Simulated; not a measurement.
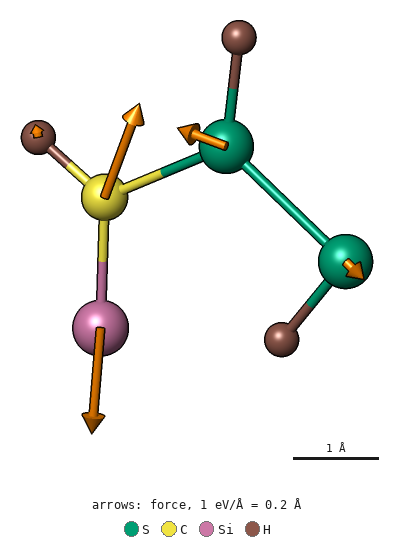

Starting geometry of CH3S2Si (charge +1) with the computed forces as orange arrows. The picture is a ball-and-stick view, seen at a tilt.



Level of theory: RKS PBE-D4/def2-SVP.

The input:
```yaml
crystal:
  periodic: [false, false, false]
  atoms:
    - {symbol: S, position_ang: [0.533026, 0.637665, 0.393020]}
    - {symbol: C, position_ang: [-0.072749, -1.119839, 0.369356]}
    - {symbol: Si, position_ang: [-1.132002, -1.549952, -0.754694]}
    - {symbol: S, position_ang: [-0.201008, 1.883040, -1.017684]}
    - {symbol: H, position_ang: [0.300886, -1.823349, 1.116162]}
    - {symbol: H, position_ang: [1.429179, 1.119483, 1.295439]}
    - {symbol: H, position_ang: [-0.932320, 0.812644, -1.477100]}
basis:
  gaussian: {orbitals: def2-SVP}
total_charge: 1
hamiltonian: {xc: pbe, dispersion: d4}
relax: {f_tol: 0.03, max_steps: 250}
```

Command:
```bash
dft run in.yaml --threads 2 --pin off --events-out ev --progress --plain --max-ram 4352MiB
```

Question: Is this structure relaxed? If not, where do the atoms go?

Answer: It isn't relaxed: the largest force vector, on Si3, is 6.63 eV/Å. The final displacements have little in common with the starting forces (cosine between the two patterns −0.12). Over 17 geometry steps the energy falls by 67.1 kcal/mol. The largest force component goes from 4.5 to 0.012 eV/Å. The atom that moves furthest after the best rigid fit is Si3 (1.44 Å). Largest moves by element: Si 1.44 Å, H 1.12 Å, S 0.83 Å, C 0.03 Å. Some distances before and after: C2–Si3 1.603 → 1.772 Å, S1–S4 2.020 → 2.159 Å, S1–C2 1.859 → 1.728 Å, C2–H5 1.092 → 1.114 Å. Bond angles that change, for instance: S4–S1–H6 119.0° → 92.8°, C2–S1–H6 123.9° → 102.5°, S1–C2–Si3 118.5° → 129.3°.

Cost: the run behind this (7 atoms in its input) took 28 s of wall time on 2 threads of Arm Neoverse V1. The host was shared, so the time is rough. The program was a development build.
